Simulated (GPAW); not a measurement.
**Calculation of the molecule and its ions, with input and output: C2H6B**

System: C2H6B, multiplicity 2.
Method: revPBE/real-space grid, UKS, scalar-relativistic datasets (GPAW 26.7.0).

The geometry comes from this level: GFN2-xTB.

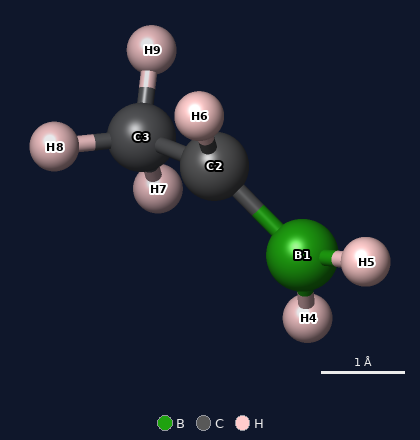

Fig. 1: The input geometry (ball-and-stick view, seen at a tilt; atoms are numbered from 1 in the order of the input). Bond lengths as drawn: B–C 1.51 Å, B–H 1.17 Å, C–C 1.48 Å and C–H 1.09 Å.

Input (ipea.py):
```python
from ase.io import read
from gpaw import GPAW

# Structure
mol = read("gs.xyz")
mol.center(vacuum=4.5)

energies = {}
for name, charge, unpaired in [("neutral", 0, 1), ("oxidised", 1, 0)]:
    mol.set_initial_magnetic_moments([unpaired / len(mol)] * len(mol))
    calc = GPAW(mode="fd",
                h=0.18,
                xc="revPBE",
                charge=charge,
                occupations={"name": "fermi-dirac", "width": 0.01, "fixmagmom": unpaired > 0},
                maxiter=100,
                symmetry="off",
                txt="-")
    mol.calc = calc
    energies[name] = mol.get_potential_energy()
    print(f'{name:10} {energies[name]:12.5f} eV')

ip = energies["oxidised"] - energies["neutral"]
print(f"Vertical IP: {ip:.3f} eV")
```

File gs.xyz:
```
9

B     -0.786130     0.737560    -1.043860
C      0.212100     0.495400     0.062070
C      0.460780    -0.799840     0.728680
H     -1.314090    -0.170770    -1.566770
H     -1.034110     1.832180    -1.381310
H      0.831850     1.298890     0.448340
H     -0.168170    -1.589660     0.326660
H      1.511020    -1.087000     0.620420
H      0.286740    -0.716760     1.805780
```

Machine: 1 thread of Arm Neoverse V2, 24 GiB of memory available, shared host.

Command:
```bash
python ipea.py > ipea.log
```

Log:
```
__  _  _
 | _ |_)|_||  |
 |__||  | ||/\| - 26.7.0

units:  Angstrom and eV
cores:  1
OpenMP: False

Versions:
  Python: 3.12.14
  ASE:    3.29.0
  Numpy:  2.5.5
  Scipy:  1.18.1
  Libxc:  7.0.0

        _gpaw.cpython-312-aarch64-linux-gnu.so

Input parameters:
  mode=FD(),
  charge=0.0,
  h=0.18,
  maxiter=100,
  occupations=Occupations(name='fermi-dirac', width=0.01, fixmagmom=True),
  symmetry=Symmetry(point_group=False, time_reversal=False),
  xc=XC(name='revPBE')

Diagonalizing LCAO Hamiltonian
Converting LCAO to fd mode
         .----------------------------.
        /|                            |
       / |                            |
      /  |                            |
     /   |                            |
    /    |                            |
   /     |                            |
  /      |                            |
 *       |                            |
 |       |                            |
 |       |         H  H               |
 |       |          C                 |
 |       |        H   H               |
 |       |        B                   |
 |       |      H                     |
 |       .----------------------------.
 |      /                            /
 |     /                            /
 |    /                            /
 |   /                            /
 |  /                            /
 | /                            /
 |/                            /
 *----------------------------*

Atoms  # Å, Bohr magnetons
|   | symbol |        x |        y |        z |    initial magnetic moments |
|---|--------|----------|----------|----------|-----------------------------|
| 0 |      B | 5.027960 | 6.827220 | 5.022910 | ( 0.0000,  0.0000,  0.1111) |
| 1 |      C | 6.026190 | 6.585060 | 6.128840 | ( 0.0000,  0.0000,  0.1111) |
| 2 |      C | 6.274870 | 5.289820 | 6.795450 | ( 0.0000,  0.0000,  0.1111) |
| 3 |      H | 4.500000 | 5.918890 | 4.500000 | ( 0.0000,  0.0000,  0.1111) |
| 4 |      H | 4.779980 | 7.921840 | 4.685460 | ( 0.0000,  0.0000,  0.1111) |
| 5 |      H | 6.645940 | 7.388550 | 6.515110 | ( 0.0000,  0.0000,  0.1111) |
| 6 |      H | 5.645920 | 4.500000 | 6.393430 | ( 0.0000,  0.0000,  0.1111) |
| 7 |      H | 7.325110 | 5.002660 | 6.687190 | ( 0.0000,  0.0000,  0.1111) |
| 8 |      H | 6.100830 | 5.372900 | 7.872550 | ( 0.0000,  0.0000,  0.1111) |

Unit cell  # Å
| periodic |         x |         y |         z |   lengths |    angles |
|----------|-----------|-----------|-----------|-----------|-----------|
|       no | 11.825110 |  0.000000 |  0.000000 | 11.825110 | 90.000000 |
|       no |  0.000000 | 12.421840 |  0.000000 | 12.421840 | 90.000000 |
|       no |  0.000000 |  0.000000 | 12.372550 | 12.372550 | 90.000000 |

Number of symmetries: 1
Symmetry operations  # r_c * U_cc + t_c -> r_c
|   | kind |            matrix            |
|---|------|------------------------------|
| 0 |  E   |  1, 0, 0,  0, 1, 0,  0, 0, 1 |

BZ-sampling:
  Number of BZ points: 1
  Number of IBZ points: 1

  Monkhorst-Pack size: [1, 1, 1]
  Monkhorst-Pack shift: [0, 0, 0]

K-points  # in reciprocal-cell coordinates
|   |                                coordinates |     weight |
|---|--------------------------------------------|------------|
| 0 | (  0.00000000,   0.00000000,   0.00000000) | 1.00000000 |

Uniform wave function grid shape: (np.int64(63), np.int64(67), np.int64(67))
Spin-components: 2 (collinear spins)
Bands:           15
Projectors:      33
Spin-degeneracy: 1
Datatype:        float64

  Storage: CPU
  Wave functions: 67_873_680 bytes (67_873_680 per core)

Parallelization:
  kpt:    1
  domain: 1
  band:   1

Density:
  Valence electrons: 17.0
  Components: 2
  Grid points: [64 68 68]
  Charge: 0.0  # |e|

Potential:
  Grid points: [64 68 68]

species:
  B:
    name:    Boron
    Z:       5.0
    valence: 3
    core:    2
    charge:  0.0  # [|e|]
    file:    B.revPBE.gz
    compensation charges:
      type: gauss
      rc: 0.20  # [Å]
      lmax: 2
    cutoffs:
      filter: 1.14  # [Å]
      core: 1.38  # [Å]
    projectors
    | kind |    occ | energy [eV] | rcut [Å] |
    |------|--------|-------------|----------|
    |   2s |  2.000 |      -9.465 |    0.635 |
    |   2p |  1.000 |      -3.568 |    0.635 |
    |    s |        |      17.746 |    0.635 |
    |    p |        |      23.644 |    0.635 |
    |    d |        |       0.000 |    0.635 |

    Using partial waves for B as LCAO basis

  C:
    name:    Carbon
    Z:       6.0
    valence: 4
    core:    2
    charge:  0.0  # [|e|]
    file:    C.revPBE.gz
    compensation charges:
      type: gauss
      rc: 0.20  # [Å]
      lmax: 2
    cutoffs:
      filter: 1.14  # [Å]
      core: 1.14  # [Å]
    projectors
    | kind |    occ | energy [eV] | rcut [Å] |
    |------|--------|-------------|----------|
    |   2s |  2.000 |     -13.783 |    0.635 |
    |   2p |  2.000 |      -5.237 |    0.635 |
    |    s |        |      13.429 |    0.635 |
    |    p |        |      21.974 |    0.635 |
    |    d |        |       0.000 |    0.635 |

    Using partial waves for C as LCAO basis

  H:
    name:    Hydrogen
    Z:       1.0
    valence: 1
    core:    0
    charge:  0.0  # [|e|]
    file:    H.revPBE.gz
    compensation charges:
      type: gauss
      rc: 0.15  # [Å]
      lmax: 2
    cutoffs:
      filter: 0.85  # [Å]
      core: 0.53  # [Å]
    projectors
    | kind |    occ | energy [eV] | rcut [Å] |
    |------|--------|-------------|----------|
    |   1s |  1.000 |      -6.547 |    0.476 |
    |    s |        |      20.664 |    0.476 |
    |    p |        |       0.000 |    0.476 |

    Using partial waves for H as LCAO basis

Reference energy: -2804.393171  # eV

eigensolver:
  PPCG
  Converge bands: occupied
  niter=2

density mixing:
  MSR1-Mixer
  Pratt-step length: 0.05
  Maximum mixing coefficient: 0.75
  Old densities: 10
  SVD Regularization: 0.005
  Good broyden scale: 1.0
  Trust region scale: 1.0
  Backstep threshold: 4.0
  History deletion threshold: 6.0
  Fourier metric: weight=20.0, sigma=0.015

occupation numbers:
  Fixed magnetic moment: 1.000
  Fermi-Dirac:
    width: 0.0100  # eV

FastPoissonSolver using
    Stencil: 6*3+1=19 point O(h^6) finite-difference Laplacian
    FFT axes: []
    FST axes: [np.int64(0), np.int64(1), np.int64(2)]

xc functional:
  name: revPBE with 2 nearest neighbor stencil
interpolation: tri-quintic # 5. degree polynomial

Initialization done in: 2.407 s

convergence criteria:
- Maximum [total energy] change in last 3 cyles: 0.0005 eV / valence electron
- Maximum integral of absolute [dens]ity change: 0.0001 electrons / valence electron
- Maximum integral of absolute [eigenst]ate change: 4e-08 eV^2 / valence electron
maximum number of iterations: 100

SCF iterations
|iter     |     time |      energy | eigst |  dens |  magmom |
|---------|----------|-------------|-------|-------|---------|
|iter:   1| 00:00:04 |  -47.576782 | +1.34 |       |  +0.9977|
|iter:   2| 00:00:06 |  -47.005186 | +0.14 | -0.43 |  +0.9978|
|iter:   3| 00:00:08 |  -43.345396 | +0.60 | -0.46 |  +0.9995|
|iter:   4| 00:00:11 |  -43.348910 | -0.22 | -1.10 |  +0.9997|
|iter:   5| 00:00:13 |  -43.367676 | -1.03 | -1.46 |  +1.0000|
|iter:   6| 00:00:16 |  -43.369875 | -1.92 | -2.03 |  +1.0000|
|iter:   7| 00:00:18 |  -43.370555c| -2.62 | -2.38 |  +1.0000|
|iter:   8| 00:00:20 |  -43.370646c| -3.15 | -2.88 |  +1.0000|
|iter:   9| 00:00:23 |  -43.370671c| -3.84 | -3.15 |  +1.0000|
|iter:  10| 00:00:25 |  -43.370674c| -4.44 | -3.70 |  +1.0000|
|iter:  11| 00:00:28 |  -43.370675c| -5.04 | -3.94 |  +1.0000|
|iter:  12| 00:00:30 |  -43.370676c| -5.58 | -4.44c|  +1.0000|
|iter:  13| 00:00:32 |  -43.370676c| -6.30 | -4.73c|  +1.0000|
|iter:  14| 00:00:35 |  -43.370676c| -6.78 | -5.13c|  +1.0000|
|iter:  15| 00:00:38 |  -43.370676c| -7.60c| -5.40c|  +1.0000|

Converged in 15 steps
SCF loop duration: 35.324 s (2.355 s/step)
Energy contributions relative to reference atoms: (reference = -2804.393171)

Energy contributions:
  Kinetic:          46.749821
  Coulomb:         -50.388239
  Zero:              0.168539
  External:          0.000000
  Xc:              -39.900798
  Entropy:          -0.000000
  Spinorbit:         0.000000
  ----------------------------
  Free energy:     -43.370676
  Extrapolated:    -43.370676

dipole moment: (0.247167, -0.141601, 0.299349)  # |e|*Ang

Total magnetic moment: (0.000000, 0.000000, 1.000000)

Local magnetic moments
|        x |        y |         z |
|----------|----------|-----------|
| 0.000000 | 0.000000 |  0.043973 |  # B    0
| 0.000000 | 0.000000 |  0.209894 |  # C    1
| 0.000000 | 0.000000 | -0.003183 |  # C    2
| 0.000000 | 0.000000 | -0.001930 |  # H    3
| 0.000000 | 0.000000 | -0.001942 |  # H    4
| 0.000000 | 0.000000 | -0.005303 |  # H    5
| 0.000000 | 0.000000 | -0.000038 |  # H    6
| 0.000000 | 0.000000 |  0.019785 |  # H    7
| 0.000000 | 0.000000 |  0.017449 |  # H    8

Fermi levels: -5.138, -7.191
Eigenvalues  # (at kpt = [0.000, 0.000, 0.000])
| band index |      eig [eV] | occ [0-1] |      eig [eV] | occ [0-1] |
|------------|---------------|-----------|---------------|-----------|
|          0 |       -19.297 |     1.000 |       -18.969 |     1.000 |
|          1 |       -15.371 |     1.000 |       -14.890 |     1.000 |
|          2 |       -12.142 |     1.000 |       -11.918 |     1.000 |
|          3 |       -10.678 |     1.000 |       -10.514 |     1.000 |
|          4 |       -10.544 |     1.000 |       -10.248 |     1.000 |
|          5 |        -9.478 |     1.000 |        -9.387 |     1.000 |
|          6 |        -8.073 |     1.000 |        -7.859 |     1.000 |
|          7 |        -7.570 |     1.000 |        -7.509 |     1.000 |
|          8 |        -5.925 |     1.000 |        -4.308 |     0.000 |
|          9 |        -1.147 |     0.000 |        -0.370 |     0.000 |
|         10 |        -0.436 |     0.000 |        -0.182 |     0.000 |
|         11 |         0.223 |     0.000 |         0.280 |     0.000 |
|         12 |         0.570 |     0.000 |         0.670 |     0.000 |
|         13 |         0.588 |     0.000 |         0.742 |     0.000 |
|         14 |         1.207 |     0.000 |         1.276 |     0.000 |

Gap: 1.617 eV
Transition (v -> c):
  (s=0, k=0, n=8, [0.00, 0.00, 0.00]) -> (s=1, k=0, n=8, [0.00, 0.00, 0.00])
No difference between direct/indirect transitions
vacuum-level: 0.000  # V
neutral       -43.37068 eV
  __  _  _
 | _ |_)|_||  |
 |__||  | ||/\| - 26.7.0

units:  Angstrom and eV
cores:  1
OpenMP: False

Versions:
  Python: 3.12.14
  ASE:    3.29.0
  Numpy:  2.5.5
  Scipy:  1.18.1
  Libxc:  7.0.0

        _gpaw.cpython-312-aarch64-linux-gnu.so

Input parameters:
  mode=FD(),
  charge=1,
  h=0.18,
  maxiter=100,
  occupations=Occupations(name='fermi-dirac', width=0.01, fixmagmom=False),
  symmetry=Symmetry(point_group=False, time_reversal=False),
  xc=XC(name='revPBE')

Diagonalizing LCAO Hamiltonian
Converting LCAO to fd mode
         .----------------------------.
        /|                            |
       / |                            |
      /  |                            |
     /   |                            |
    /    |                            |
   /     |                            |
  /      |                            |
 *       |                            |
 |       |                            |
 |       |         H  H               |
 |       |          C                 |
 |       |        H   H               |
 |       |        B                   |
 |       |      H                     |
 |       .----------------------------.
 |      /                            /
 |     /                            /
 |    /                            /
 |   /                            /
 |  /                            /
 | /                            /
 |/                            /
 *----------------------------*

Atoms  # Å, Bohr magnetons
|   | symbol |        x |        y |        z |    initial magnetic moments |
|---|--------|----------|----------|----------|-----------------------------|
| 0 |      B | 5.027960 | 6.827220 | 5.022910 | ( 0.0000,  0.0000,  0.0000) |
| 1 |      C | 6.026190 | 6.585060 | 6.128840 | ( 0.0000,  0.0000,  0.0000) |
| 2 |      C | 6.274870 | 5.289820 | 6.795450 | ( 0.0000,  0.0000,  0.0000) |
| 3 |      H | 4.500000 | 5.918890 | 4.500000 | ( 0.0000,  0.0000,  0.0000) |
| 4 |      H | 4.779980 | 7.921840 | 4.685460 | ( 0.0000,  0.0000,  0.0000) |
| 5 |      H | 6.645940 | 7.388550 | 6.515110 | ( 0.0000,  0.0000,  0.0000) |
| 6 |      H | 5.645920 | 4.500000 | 6.393430 | ( 0.0000,  0.0000,  0.0000) |
| 7 |      H | 7.325110 | 5.002660 | 6.687190 | ( 0.0000,  0.0000,  0.0000) |
| 8 |      H | 6.100830 | 5.372900 | 7.872550 | ( 0.0000,  0.0000,  0.0000) |

Unit cell  # Å
| periodic |         x |         y |         z |   lengths |    angles |
|----------|-----------|-----------|-----------|-----------|-----------|
|       no | 11.825110 |  0.000000 |  0.000000 | 11.825110 | 90.000000 |
|       no |  0.000000 | 12.421840 |  0.000000 | 12.421840 | 90.000000 |
|       no |  0.000000 |  0.000000 | 12.372550 | 12.372550 | 90.000000 |

Number of symmetries: 1
Symmetry operations  # r_c * U_cc + t_c -> r_c
|   | kind |            matrix            |
|---|------|------------------------------|
| 0 |  E   |  1, 0, 0,  0, 1, 0,  0, 0, 1 |

BZ-sampling:
  Number of BZ points: 1
  Number of IBZ points: 1

  Monkhorst-Pack size: [1, 1, 1]
  Monkhorst-Pack shift: [0, 0, 0]

K-points  # in reciprocal-cell coordinates
|   |                                coordinates |     weight |
|---|--------------------------------------------|------------|
| 0 | (  0.00000000,   0.00000000,   0.00000000) | 1.00000000 |

Uniform wave function grid shape: (np.int64(63), np.int64(67), np.int64(67))
Spin-components: 1 (collinear spins)
Bands:           14
Projectors:      33
Spin-degeneracy: 2
Datatype:        float64

  Storage: CPU
  Wave functions: 31_674_384 bytes (31_674_384 per core)

Parallelization:
  kpt:    1
  domain: 1
  band:   1

Density:
  Valence electrons: 17.0
  Components: 1
  Grid points: [64 68 68]
  Charge: 1.0  # |e|

Potential:
  Grid points: [64 68 68]

species:
  B:
    name:    Boron
    Z:       5.0
    valence: 3
    core:    2
    charge:  0.0  # [|e|]
    file:    B.revPBE.gz
    compensation charges:
      type: gauss
      rc: 0.20  # [Å]
      lmax: 2
    cutoffs:
      filter: 1.14  # [Å]
      core: 1.38  # [Å]
    projectors
    | kind |    occ | energy [eV] | rcut [Å] |
    |------|--------|-------------|----------|
    |   2s |  2.000 |      -9.465 |    0.635 |
    |   2p |  1.000 |      -3.568 |    0.635 |
    |    s |        |      17.746 |    0.635 |
    |    p |        |      23.644 |    0.635 |
    |    d |        |       0.000 |    0.635 |

    Using partial waves for B as LCAO basis

  C:
    name:    Carbon
    Z:       6.0
    valence: 4
    core:    2
    charge:  0.0  # [|e|]
    file:    C.revPBE.gz
    compensation charges:
      type: gauss
      rc: 0.20  # [Å]
      lmax: 2
    cutoffs:
      filter: 1.14  # [Å]
      core: 1.14  # [Å]
    projectors
    | kind |    occ | energy [eV] | rcut [Å] |
    |------|--------|-------------|----------|
    |   2s |  2.000 |     -13.783 |    0.635 |
    |   2p |  2.000 |      -5.237 |    0.635 |
    |    s |        |      13.429 |    0.635 |
    |    p |        |      21.974 |    0.635 |
    |    d |        |       0.000 |    0.635 |

    Using partial waves for C as LCAO basis

  H:
    name:    Hydrogen
    Z:       1.0
    valence: 1
    core:    0
    charge:  0.0  # [|e|]
    file:    H.revPBE.gz
    compensation charges:
      type: gauss
      rc: 0.15  # [Å]
      lmax: 2
    cutoffs:
      filter: 0.85  # [Å]
      core: 0.53  # [Å]
    projectors
    | kind |    occ | energy [eV] | rcut [Å] |
    |------|--------|-------------|----------|
    |   1s |  1.000 |      -6.547 |    0.476 |
    |    s |        |      20.664 |    0.476 |
    |    p |        |       0.000 |    0.476 |

    Using partial waves for H as LCAO basis

Reference energy: -2804.393171  # eV

eigensolver:
  PPCG
  Converge bands: occupied
  niter=2

density mixing:
  MSR1-Mixer
  Pratt-step length: 0.05
  Maximum mixing coefficient: 0.75
  Old densities: 10
  SVD Regularization: 0.005
  Good broyden scale: 1.0
  Trust region scale: 1.0
  Backstep threshold: 4.0
  History deletion threshold: 6.0
  Fourier metric: weight=20.0, sigma=0.015

occupation numbers:
  Fermi-Dirac:
    width: 0.0100  # eV

FastPoissonSolver using
    Stencil: 6*3+1=19 point O(h^6) finite-difference Laplacian
    FFT axes: []
    FST axes: [np.int64(0), np.int64(1), np.int64(2)]

xc functional:
  name: revPBE with 2 nearest neighbor stencil
interpolation: tri-quintic # 5. degree polynomial

Initialization done in: 2.187 s

convergence criteria:
- Maximum [total energy] change in last 3 cyles: 0.0005 eV / valence electron
- Maximum integral of absolute [dens]ity change: 0.0001 electrons / valence electron
- Maximum integral of absolute [eigenst]ate change: 4e-08 eV^2 / valence electron
maximum number of iterations: 100

SCF iterations
|iter     |     time |      energy | eigst |  dens |
|---------|----------|-------------|-------|-------|
|iter:   1| 00:00:40 |  -40.758186 | +1.38 |       |
|iter:   2| 00:00:42 |  -39.897029 | +0.20 | -0.44 |
|iter:   3| 00:00:43 |  -34.024531 | +0.68 | -0.47 |
|iter:   4| 00:00:44 |  -34.048356 | -0.14 | -1.23 |
|iter:   5| 00:00:45 |  -34.053068 | -1.05 | -1.56 |
|iter:   6| 00:00:46 |  -34.055009c| -1.79 | -1.91 |
|iter:   7| 00:00:48 |  -34.055271c| -2.72 | -2.53 |
|iter:   8| 00:00:49 |  -34.055327c| -3.43 | -2.91 |
|iter:   9| 00:00:50 |  -34.055332c| -4.21 | -3.51 |
|iter:  10| 00:00:51 |  -34.055333c| -4.96 | -4.07c|
|iter:  11| 00:00:52 |  -34.055333c| -5.63 | -4.52c|
|iter:  12| 00:00:54 |  -34.055333c| -6.29 | -5.11c|
|iter:  13| 00:00:55 |  -34.055333c| -6.88 | -5.25c|
|iter:  14| 00:00:56 |  -34.055333c| -7.55c| -5.83c|

Converged in 14 steps
SCF loop duration: 16.528 s (1.181 s/step)
Energy contributions relative to reference atoms: (reference = -2804.393171)

Energy contributions:
  Kinetic:          39.979863
  Coulomb:         -42.608324
  Zero:              0.169444
  External:          0.000000
  Xc:              -31.596315
  Entropy:          -0.000000
  Spinorbit:         0.000000
  ----------------------------
  Free energy:     -34.055333
  Extrapolated:    -34.055333

dipole moment: (6.044228, 6.168280, 6.270062)  # |e|*Ang

Fermi level: -13.764
Eigenvalues  # (at kpt = [0.000, 0.000, 0.000])
| band index |      eig [eV] | occ [0-2] |
|------------|---------------|-----------|
|          0 |       -26.496 |     2.000 |
|          1 |       -22.474 |     2.000 |
|          2 |       -19.133 |     2.000 |
|          3 |       -17.558 |     2.000 |
|          4 |       -17.243 |     2.000 |
|          5 |       -16.111 |     2.000 |
|          6 |       -15.011 |     2.000 |
|          7 |       -14.002 |     2.000 |
|          8 |       -12.630 |     0.000 |
|          9 |        -7.183 |     0.000 |
|         10 |        -5.014 |     0.000 |
|         11 |        -4.068 |     0.000 |
|         12 |        -3.670 |     0.000 |
|         13 |        -3.489 |     0.000 |

Gap: 1.372 eV
Transition (v -> c):
  (s=0, k=0, n=7, [0.00, 0.00, 0.00]) -> (s=0, k=0, n=8, [0.00, 0.00, 0.00])
No difference between direct/indirect transitions
vacuum-level: 0.000  # V
oxidised      -34.05533 eV
Vertical IP: 9.315 eV
```

Results in brief:

```json
{"quantity": "outcome", "value": "converged"}
{"quantity": "ionisation energy", "value": "9.32 eV"}
{"quantity": "wall time", "value": "57 s"}
{"quantity": "peak memory", "value": "1.3 GiB"}
```
